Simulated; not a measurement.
# C2H6O + H2O: molecular dynamics, part 3 of 3

The plan is to follow the two partners and see whether they stay together, part or react. The start is relaxed first. Runs: 163 steps of 0.5 fs under a Nosé-Hoover thermostat, set from 400 K to 100 K by a schedule; 200 steps of 0.5 fs under a Nosé-Hoover thermostat at 400 K; 266 steps of 0.5 fs at constant energy, with velocities drawn for 400 K. SMILES of the start: O.COC.

RKS PBE0/STO-3G. Earlier steps stand in the parts before.

## Step 13: The log goes on: dynamics from the last frame of an earlier run

Output, continued, cut to the lines that bear on the results:

```text
md step   183: t =    91.50 fs  T =   346.6 K  F+E_penalty+E_count = -6207.62029522 eV  E_kin = 0.448079 eV  conserved = -6207.17221575 eV  (18 SCF iters)
[...]
md step   204: t =   102.00 fs  T =   203.5 K  F+E_penalty+E_count = -6207.43221161 eV  E_kin = 0.263056 eV  conserved = -6207.16915610 eV  (18 SCF iters)
[...]
Atom 9 at    -0.478924     1.099136     1.927080 Å, force    -1.278886    -0.574251    -0.439090 eV/Å
Atom 10 at    -1.653702     1.469409     0.522313 Å, force    -0.094255    -0.456550     0.940097 eV/Å
Atom 11 at    -1.565473    -0.265256     1.172364 Å, force     0.146978     0.554032     0.323974 eV/Å
Dipole moment:    -0.074712     0.206122     0.445513 e Å
Checks for a lower state left out: stability, starts, cluster_reference, orbital_swaps, neighbouring_geometries, increment
```

Run time: 12 min. Hardware: 1 thread of Intel Xeon at 2.50GHz (Skylake/Cascade Lake), shared host; peak memory 0.091 GiB.

## Step 14: The trajectory

The trajectory, every 20 steps (energies from step 0):

```
time (fs)  T (K)  potential energy change (meV/atom)  total energy change (meV/atom)  closest contact of the partners (Å)
      0.0    400                                 0.0                            0.00                                 1.67
     10.0    283                                12.8                            0.17                                 1.70
     20.0    262                                15.1                            0.20                                 1.77
     30.0    369                                 3.5                            0.08                                 1.72
     40.0    418                                -2.1                           -0.15                                 1.72
     50.0    396                                 0.2                           -0.31                                 1.72
     60.0    347                                 5.6                           -0.05                                 1.73
     70.0    333                                 7.4                            0.17                                 1.87
     80.0    340                                 6.5                            0.04                                 1.88
     90.0    377                                 2.2                           -0.31                                 1.76
    100.0    386                                 1.3                           -0.21                                 1.72
    110.0    356                                 4.8                            0.07                                 1.64
    120.0    316                                 9.2                            0.21                                 1.69
    130.0    286                                12.5                            0.21                                 1.79
    133.0    403                                -0.5                           -0.18                                 1.87
```

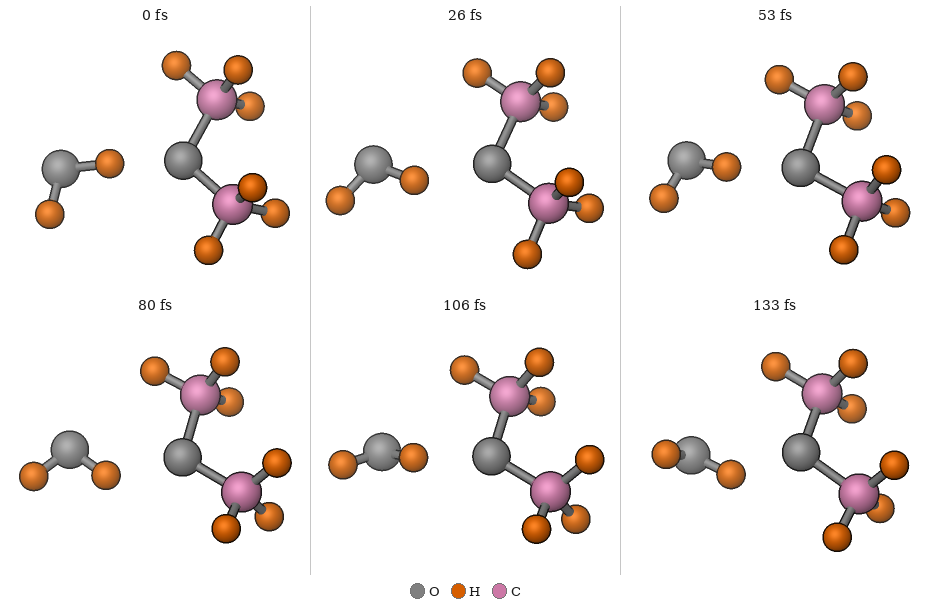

Six frames of the run, seen from a chosen angle. Sticks join atoms within a bonding distance in each frame.

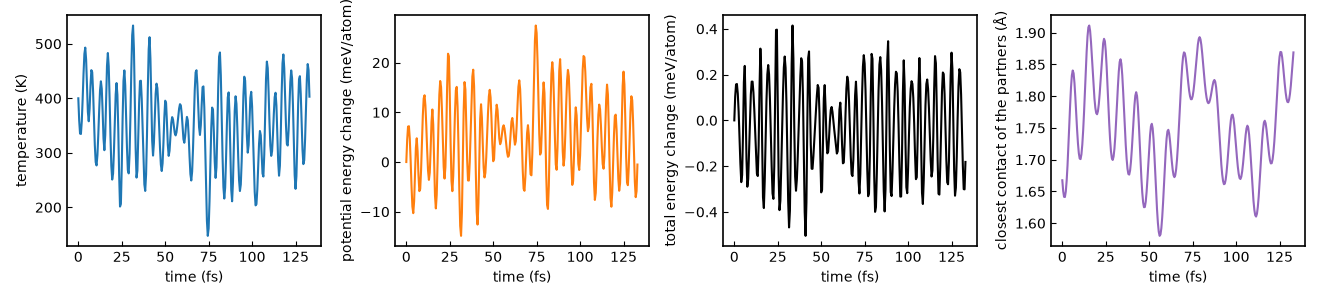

Traces against time; each panel has its own scale.

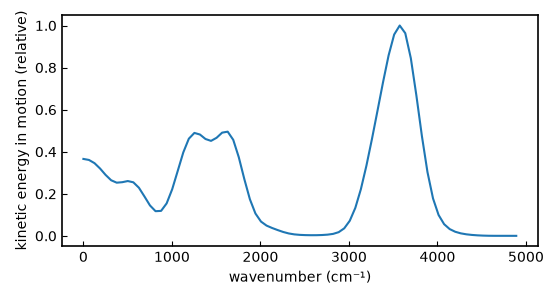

Power spectrum of the mass-weighted velocities; a run of 133 fs resolves no finer than about 500 cm⁻¹.

Maxima of the velocity power spectrum (cm⁻¹, relative height; resolution about 500 cm⁻¹): 500 (26), 1250 (49), 1630 (50), 3570 (100).

## Step 15: Frames from the trajectory

Extended XYZ, with forces in eV/Å:

```xyz
12
time_fs=16.5 T=459 dE=-0.0807
O     0.193   -0.505   -2.622    0.731   -0.750   -1.506
H    -0.402    0.002   -3.260   -0.154    0.155   -0.441
H    -0.215   -0.173   -1.790   -0.475    0.634    2.192
C     0.947   -0.584    0.663   -0.674    0.745    0.464
O    -0.010    0.319    0.018    0.125    0.247   -1.165
C    -0.982    0.824    0.984   -0.189    1.439   -2.207
H     1.522   -0.029    1.432   -0.125   -0.322    0.327
H     1.694   -0.938   -0.077   -0.617   -0.071   -0.130
H     0.343   -1.407    1.106    0.800   -0.232    0.164
H    -0.589    1.653    1.582    0.456    0.081    0.651
H    -1.822    1.299    0.384    0.815   -0.835    0.507
H    -1.373    0.045    1.601   -0.693   -1.091    1.146
12
time_fs=33.0 T=307 dE=0.1232
O     0.229   -0.543   -2.576    1.635   -2.593   -3.137
H    -0.301   -0.067   -3.274   -0.390    0.291   -0.856
H    -0.066   -0.036   -1.835   -1.236    2.283    4.184
C     0.898   -0.560    0.599   -1.652   -0.477    1.060
O    -0.035    0.351   -0.022   -1.408    1.117    0.254
C    -0.965    0.818    1.040   -0.122   -0.158   -0.209
H     1.467   -0.055    1.409    0.156   -0.335   -0.121
H     1.512   -0.821   -0.247    1.146   -0.799   -0.414
H     0.339   -1.474    1.028    1.092    1.099   -0.546
H    -0.423    1.547    1.732   -0.725   -0.901   -0.497
H    -1.870    1.355    0.576    1.437   -0.864    0.489
H    -1.310   -0.113    1.603    0.068    1.337   -0.207
12
time_fs=50.0 T=396 dE=0.0019
O     0.269   -0.585   -2.532   -0.602    0.469   -1.514
H    -0.328    0.052   -3.089    0.553   -0.751   -0.005
H     0.110   -0.093   -1.677   -0.198    0.334    1.382
C     0.890   -0.562    0.518   -1.335    1.581   -0.521
O    -0.112    0.424   -0.054    1.817   -2.257    0.849
C    -0.936    0.785    1.086    0.605   -1.371   -0.498
H     1.417   -0.082    1.354    0.643    0.156   -0.133
H     1.524   -0.871   -0.313    0.607    0.035   -0.116
H     0.419   -1.447    0.944   -0.622   -0.556    0.017
H    -0.330    1.333    1.794    0.264    0.488    1.042
H    -1.646    1.410    0.634   -2.045    1.832   -0.495
H    -1.467   -0.062    1.569    0.313    0.040   -0.007
12
time_fs=66.5 T=362 dE=0.0483
O     0.294   -0.597   -2.493   -2.818    2.195    0.063
H    -0.273    0.034   -3.172    1.505   -1.593    1.599
H    -0.232   -0.285   -1.601    1.226   -0.475   -1.774
C     0.878   -0.517    0.441    2.138   -1.581    0.166
O    -0.093    0.403   -0.030   -1.010    1.459   -0.471
C    -0.955    0.810    1.088   -0.004   -1.177    0.490
H     1.507   -0.163    1.299   -0.043    0.406   -0.695
H     1.518   -0.853   -0.443   -0.628    0.924    1.094
H     0.448   -1.444    0.826   -0.733   -0.680    0.206
H    -0.355    1.103    1.983   -0.195    0.316   -0.445
H    -1.666    1.599    0.784    0.497    0.191   -0.226
H    -1.579   -0.051    1.416    0.063    0.016   -0.009
12
time_fs=83.0 T=294 dE=0.1389
O     0.277   -0.610   -2.453   -2.440    2.556   -0.739
H    -0.048   -0.032   -3.314    0.835   -1.436    2.146
H    -0.349   -0.106   -1.722    1.698   -1.145   -1.432
C     0.902   -0.528    0.417    0.781   -1.449    0.487
O    -0.089    0.426   -0.025   -0.744    0.387   -0.079
C    -0.974    0.787    1.079   -0.817    1.886    1.352
H     1.579   -0.129    1.198   -0.207    0.219    0.141
H     1.546   -0.780   -0.453   -0.421    0.289   -0.025
H     0.513   -1.522    0.802   -0.144    0.998   -0.287
H    -0.419    0.997    2.049   -0.154    0.010   -1.070
H    -1.592    1.758    0.834    1.530   -2.029    0.046
H    -1.718    0.017    1.377    0.085   -0.286   -0.540
12
time_fs=100.0 T=386 dE=0.0160
O     0.231   -0.631   -2.431   -0.140    1.612   -1.013
H     0.152    0.027   -3.245    0.147   -1.033    0.869
H     0.078    0.088   -1.706   -0.241   -0.617   -0.070
C     0.916   -0.528    0.422   -2.169    0.541    0.436
O    -0.098    0.469   -0.038    1.942   -1.274    0.214
C    -0.962    0.737    1.073   -1.109    1.289   -1.026
H     1.585   -0.099    1.159    0.236    0.298    1.041
H     1.520   -0.759   -0.417    0.847   -0.636   -1.742
H     0.414   -1.450    0.797    0.374    0.319    0.017
H    -0.502    0.953    2.009    1.406    0.141    1.437
H    -1.448    1.671    0.780   -0.679    0.313   -0.005
H    -1.728   -0.003    1.276   -0.615   -0.952   -0.158
12
time_fs=116.5 T=335 dE=0.0848
O     0.195   -0.631   -2.437    0.645   -2.790   -1.082
H     0.310    0.093   -3.084    0.421    1.353   -1.764
H    -0.127   -0.075   -1.715   -1.107    1.449    2.908
C     0.902   -0.520    0.450    0.925    1.121   -0.135
O    -0.013    0.484   -0.049   -1.324    1.528    0.354
C    -1.004    0.740    1.056    2.498   -3.294    0.098
H     1.579   -0.064    1.247   -0.701   -0.908   -0.584
H     1.503   -0.771   -0.458   -0.143   -0.348    0.617
H     0.313   -1.374    0.813    0.430   -0.574    0.336
H    -0.410    0.909    2.001   -0.798   -0.023   -0.517
H    -1.627    1.587    0.856   -0.867    0.995   -0.618
H    -1.570   -0.248    1.142    0.020    1.493    0.386
12
time_fs=133.0 T=403 dE=-0.0061
O     0.147   -0.634   -2.462   -0.398   -1.889    0.001
H     0.432    0.238   -2.793    1.109    1.973   -1.446
H    -0.314   -0.240   -1.672   -0.630    0.035    1.570
C     0.926   -0.530    0.471    0.441    0.756   -0.874
O     0.025    0.538   -0.006    0.510   -1.224   -0.957
C    -1.006    0.690    1.003    0.649    1.177   -0.266
H     1.507   -0.104    1.315    0.356   -0.426   -0.076
H     1.591   -0.849   -0.403   -0.834    0.495    1.203
H     0.343   -1.386    0.838    0.022   -0.421    0.019
H    -0.479    1.099    1.927   -1.279   -0.574   -0.439
H    -1.654    1.469    0.522   -0.094   -0.457    0.940
H    -1.565   -0.265    1.172    0.147    0.554    0.324
```

On run 3: The temperature starts at 400 K and averages 343 K in the second half, where it ranges from 148 to 484 K. The total energy strays from its start by at most 0.50 meV/atom, 1.3 % of the mean kinetic energy, which is good for a step of 0.5 fs. The bonds all hold. The partners' closest contact goes from 1.67 to 1.87 Å: they stay in touch over this short run.

## Step 16: Results

What follows sums up all 3 parts.

| quantity | value |
| --- | --- |
| relaxation of the start | 9 moves, 0.525 eV lower |
| run 1: length | 163 steps of 0.5 fs |
| run 1: temperature, first and last step | 400 and 241 K |
| run 1: temperature, second half | mean 208 K, from 136 to 285 K |
| run 1: potential energy, second half | +24 meV/atom from this run's first step |
| run 1: largest change of the conserved energy | 0.44 meV/atom |
| run 1: bonds formed or broken | 0 |
| run 2: length | 200 steps of 0.5 fs |
| run 2: temperature, first and last step | 400 and 222 K |
| run 2: temperature, second half | mean 455 K, from 192 to 678 K |
| run 2: potential energy, second half | +17 meV/atom from this run's first step |
| run 2: largest change of the conserved energy | 0.76 meV/atom |
| run 2: bonds formed or broken | 0 |
| run 3: length | 266 steps of 0.5 fs |
| run 3: temperature, first and last step | 400 and 403 K |
| run 3: temperature, second half | mean 343 K, from 148 to 484 K |
| run 3: potential energy, second half | +6 meV/atom from this run's first step |
| run 3: largest change of the total energy | 0.50 meV/atom |
| run 3: bonds formed or broken | 0 |

**Reading.** Mean temperatures of the second halves: 208 K, 455 K, 343 K. No bond formed or broke in any run. In the last run: the partners' closest contact goes from 1.67 to 1.87 Å: they stay in touch over this short run. A run of 133 fs with 12 atoms shows the motion but fixes no equilibrium value. The nuclei move classically, without zero-point motion, which matters most for hydrogen. The basis is very small, so the numbers are rough.
